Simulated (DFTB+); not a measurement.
**C2H3O2 (SMILES CC([O])=O) at DFTB2-D4**

What is the vertical doublet–quartet gap of C2H3O2 at DFTB2-D4? 

The calculation is run with DFTB+ 25.1.

10 further runs of the same task are left out: 10 set aside as unsound or not needed.

### 1 The structure to begin with

C2H3O2: 7 atoms, total charge 0, spin state doublet. SMILES: `CC([O])=O`. The coordinates come from a PBE0-D4/def2-TZVP relaxation.

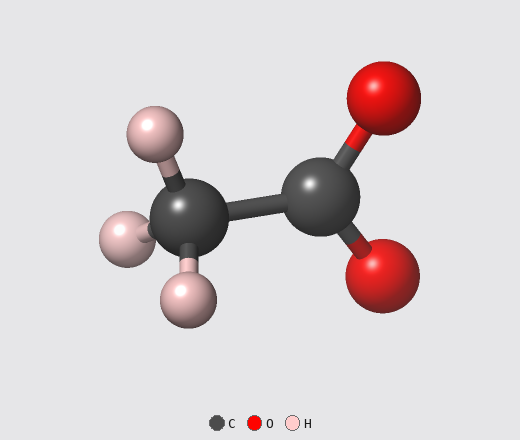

The structure, seen from a chosen angle (carbon dark grey, oxygen red, hydrogen pink).

### 2 Energy and forces at DFTB2-D4

The input, mol.xyz:

```xyz
7

C     -0.205800     0.612400    -0.181600
C      0.251400    -0.748200     0.190400
O      1.053300    -0.992800     1.119400
O     -0.108400    -1.799900    -0.380000
H     -0.923800     0.559300    -0.999400
H     -0.661900     1.090200     0.687400
H      0.656400     1.210900    -0.481900
```

The input, dftb_in.hsd:

```
Geometry = xyzFormat {
  <<< "mol.xyz"
}

Hamiltonian = DFTB {
  SCC = Yes
  SlaterKosterFiles = Type2FileNames {
    Prefix = "slakos/"
    Separator = ""
    Suffix = ".spl"
    LowerCaseTypeName = Yes
  }
  MaxAngularMomentum {
    C = "p"
    O = "p"
    H = "s"
  }
  Charge = 0
  SCCTolerance = 1e-08
  MaxSCCIterations = 300
  Filling = Fermi {
    Temperature [Kelvin] = 300
  }
  SpinPolarisation = Colinear {
    UnpairedElectrons = 1
  }
  SpinConstants {
    ShellResolvedSpin = No
    C = -0.023
    O = -0.028
    H = -0.072
  }
  Dispersion = DftD4 {
    s6 = 1.0
    s8 = 1.2916225
    s9 = 0.0
    a1 = 0.5965326
    a2 = 4.8778602
  }
}

Analysis {
  PrintForces = Yes
}

Options {
  WriteResultsTag = Yes
}

ParserOptions {
  ParserVersion = 14
}
```

Launch:

```sh
$ dftb+ > dftb.out
```

The log of the run:

```text
|  DFTB+ development version (commit: a23bfb2)

Reading input file 'dftb_in.hsd'
Parser version: 14

--------------------------------------------------------------------------------
Reading SK-files:
./slakos/cc.spl
./slakos/co.spl
./slakos/ch.spl
./slakos/oo.spl
./slakos/oh.spl
./slakos/hh.spl
Done.

Processed input in HSD format written to 'dftb_pin.hsd'

Starting initialization...
--------------------------------------------------------------------------------
OpenMP threads:              1
Chosen random seed:          702462370
Current stacksize:           unlimited
Mode:                        Static calculation
Self consistent charges:     Yes
SCC-tolerance:                 0.100000E-07
Max. scc iterations:                    300
Shell resolved Hubbard:      No
Spin polarisation:           Yes
Nr. of up electrons:            12.000000
Nr. of down electrons:          11.000000
Periodic boundaries:         No
Electronic solver:           Relatively robust
Mixer:                       Broyden mixer
Mixing parameter:                  0.200000
Nr. of chrg. vec. in memory:            300
Max. SCC-cycles:                        300
Electronic temperature:              0.950045E-03 H      0.258520E-01 eV
Initial charges:             Set automatically (system chrg:   0.000E+00)
Included shells:             C:  s, p
                             O:  s, p
                             H:  s
Using DFT-D4 dispersion corrections
Spin coupling constants:     C   1(s)-1(s):  -0.230000E-01
                             C   1(s)-2(p):  -0.230000E-01
                             C   2(p)-1(s):  -0.230000E-01
                             C   2(p)-2(p):  -0.230000E-01
                             O   1(s)-1(s):  -0.280000E-01
                             O   1(s)-2(p):  -0.280000E-01
                             O   2(p)-1(s):  -0.280000E-01
                             O   2(p)-2(p):  -0.280000E-01
                             H   1(s)-1(s):  -0.720000E-01
Extra options:
                             Mulliken analysis
                             Force calculation
Force type                   original

--------------------------------------------------------------------------------

***  Geometry step: 0

 iSCC Total electronic   Diff electronic      SCC error
    1   -0.11404797E+02    0.00000000E+00    0.54549038E+00
    2   -0.11410420E+02   -0.11404797E+02    0.35241093E+00
    3   -0.11425522E+02   -0.56239230E-02    0.21501426E+00
    4   -0.11430940E+02   -0.15101428E-01    0.15030079E+00
    5   -0.11434815E+02   -0.54177601E-02    0.16536450E-01
    6   -0.11434747E+02   -0.38750972E-02    0.18981641E-01
    7   -0.11434835E+02    0.67606991E-04    0.35878626E-02
    8   -0.11434831E+02   -0.87993657E-04    0.47478764E-02
    9   -0.11434836E+02    0.43731580E-05    0.19550859E-03
   10   -0.11434836E+02   -0.50454782E-05    0.73375654E-04
   11   -0.11434836E+02   -0.99302433E-09    0.73901324E-05
   12   -0.11434836E+02   -0.79382900E-09    0.29515462E-05
   13   -0.11434836E+02   -0.26179947E-10    0.24019696E-05
   14   -0.11434836E+02    0.10302870E-12    0.26227378E-06
   15   -0.11434836E+02   -0.47783999E-12    0.27355232E-07
   16   -0.11434836E+02   -0.39079850E-13    0.16741341E-07
   17   -0.11434836E+02    0.17763568E-14    0.37371457E-08

Total Energy:                      -11.1369990686 H         -303.0532 eV
Extrapolated to 0K:                -11.1369990857 H         -303.0532 eV
Total Mermin free energy:          -11.1369991027 H         -303.0532 eV
Force related energy:              -11.1369991027 H         -303.0532 eV

--------------------------------------------------------------------------------
--------------------------------------------------------------------------------
SCC                                    +       0.01 ( 83.4%)       0.02 ( 96.0%)
--------------------------------------------------------------------------------
Missing                                +       0.00 ( 16.6%)       0.00 (  4.0%)
Total                                  =       0.01 (100.0%)       0.03 (100.0%)
--------------------------------------------------------------------------------
```

detailed.out:

```text
Fermi distribution function

Calculation with static geometry

********************************************************************************
 iSCC Total electronic   Diff electronic      SCC error
   17   -0.11434836E+02    0.17763568E-14    0.37371457E-08
********************************************************************************

 Total charge:     0.00000006

 Atomic gross charges (e)
 Atom           Charge
    1      -0.27432833
    2       0.57722020
    3      -0.29490538
    4      -0.29340593
    5       0.09202132
    6       0.09651885
    7       0.09687933

Nr. of electrons (up):     12.00000000
Atom populations (up)
 Atom       Population
    1       2.13838332
    2       1.67296595
    3       3.41853762
    4       3.41424464
    5       0.45412676
    6       0.45099997
    7       0.45074175

l-shell populations (up)
 Atom Sh.   l       Population
    1   1   0       0.63224292
    1   2   1       1.50614040
    2   1   0       0.51699934
    2   2   1       1.15596661
    3   1   0       0.89266563
    3   2   1       2.52587199
    4   1   0       0.89215722
    4   2   1       2.52208742
    5   1   0       0.45412676
    6   1   0       0.45099997
    7   1   0       0.45074175

Orbital populations (up)
 Atom Sh.   l   m       Population  Label
    1   1   0   0       0.63224292  s
    1   2   1  -1       0.50253879  p_y
    1   2   1   0       0.50203039  p_z
    1   2   1   1       0.50157122  p_x
    2   1   0   0       0.51699934  s
    2   2   1  -1       0.40855334  p_y
    2   2   1   0       0.37369643  p_z
    2   2   1   1       0.37371684  p_x
    3   1   0   0       0.89266563  s
    3   2   1  -1       0.96258935  p_y
    3   2   1   0       0.77828813  p_z
    3   2   1   1       0.78499451  p_x
    4   1   0   0       0.89215722  s
    4   2   1  -1       0.78239592  p_y
    4   2   1   0       0.86877729  p_z
    4   2   1   1       0.87091421  p_x
    5   1   0   0       0.45412676  s
    6   1   0   0       0.45099997  s
    7   1   0   0       0.45074175  s

Nr. of electrons (down):     10.99999994
Atom populations (down)
 Atom       Population
    1       2.13594501
    2       1.74981385
    3       2.87636776
    4       2.87916129
    5       0.45385193
    6       0.45248118
    7       0.45237893

l-shell populations (down)
 Atom Sh.   l       Population
    1   1   0       0.63176324
    1   2   1       1.50418177
    2   1   0       0.53009175
    2   2   1       1.21972210
    3   1   0       0.88773624
    3   2   1       1.98863152
    4   1   0       0.88727026
    4   2   1       1.99189103
    5   1   0       0.45385193
    6   1   0       0.45248118
    7   1   0       0.45237893

Orbital populations (down)
 Atom Sh.   l   m       Population  Label
    1   1   0   0       0.63176324  s
    1   2   1  -1       0.50212490  p_y
    1   2   1   0       0.50118378  p_z
    1   2   1   1       0.50087309  p_x
    2   1   0   0       0.53009175  s
    2   2   1  -1       0.41738918  p_y
    2   2   1   0       0.39853912  p_z
    2   2   1   1       0.40379380  p_x
    3   1   0   0       0.88773624  s
    3   2   1  -1       0.57453520  p_y
    3   2   1   0       0.67777897  p_z
    3   2   1   1       0.73631735  p_x
    4   1   0   0       0.88727026  s
    4   2   1  -1       0.73810517  p_y
    4   2   1   0       0.59649533  p_z
    4   2   1   1       0.65729053  p_x
    5   1   0   0       0.45385193  s
    6   1   0   0       0.45248118  s
    7   1   0   0       0.45237893  s

Spin  up
Fermi level:                        -0.1480547850 H           -4.0288 eV
Band energy:                        -5.8047416449 H         -157.9551 eV
TS:                                  0.0000000000 H            0.0000 eV
Band free energy (E-TS):            -5.8047416449 H         -157.9551 eV
Extrapolated E(0K):                 -5.8047416449 H         -157.9551 eV
Input / Output electrons (up):     12.0000000000     12.0000000000

Spin  down
Fermi level:                        -0.2444838992 H           -6.6527 eV
Band energy:                        -5.3743677551 H         -146.2440 eV
TS:                                  0.0000000341 H            0.0000 eV
Band free energy (E-TS):            -5.3743677891 H         -146.2440 eV
Extrapolated E(0K):                 -5.3743677721 H         -146.2440 eV
Input / Output electrons (down):     10.9999999390     10.9999999390

Energy H0:                         -11.4482711091 H         -311.5233 eV
Energy SCC:                          0.0216271651 H            0.5885 eV
Energy SPIN:                        -0.0081918338 H           -0.2229 eV
Total Electronic energy:           -11.4348357778 H         -311.1577 eV
Repulsive energy:                    0.2992955127 H            8.1442 eV
Dispersion energy:                  -0.0014588035 H           -0.0397 eV
Total energy:                      -11.1369990686 H         -303.0532 eV
Extrapolated to 0:                 -11.1369990857 H         -303.0532 eV
Total Mermin free energy:          -11.1369991027 H         -303.0532 eV
Force related energy:              -11.1369991027 H         -303.0532 eV

Non-constrained calculation

SCC converged

Total Forces
    1     -0.001709596556      0.006740531652     -0.001182643780
    2     -0.006291389984      0.018998721759     -0.005063792851
    3      0.032158573410      0.001757451468      0.038828927537
    4     -0.021106761887     -0.035312847545     -0.029937626956
    5     -0.001959770230      0.001849758475     -0.001955641381
    6     -0.002178306823      0.002811717932      0.001061652890
    7      0.001087252070      0.003154666259     -0.001750875459

Maximal derivative component:        0.388289E-01 au

Dipole moment:   -0.30717919    0.93543727   -0.24794579 au
Dipole moment:   -0.78077168    2.37764456   -0.63021538 Debye
```

It took 0.08 s on 1 thread of Intel Xeon Platinum 8488C (Sapphire Rapids), shared host.

[end of part 1 of 2]
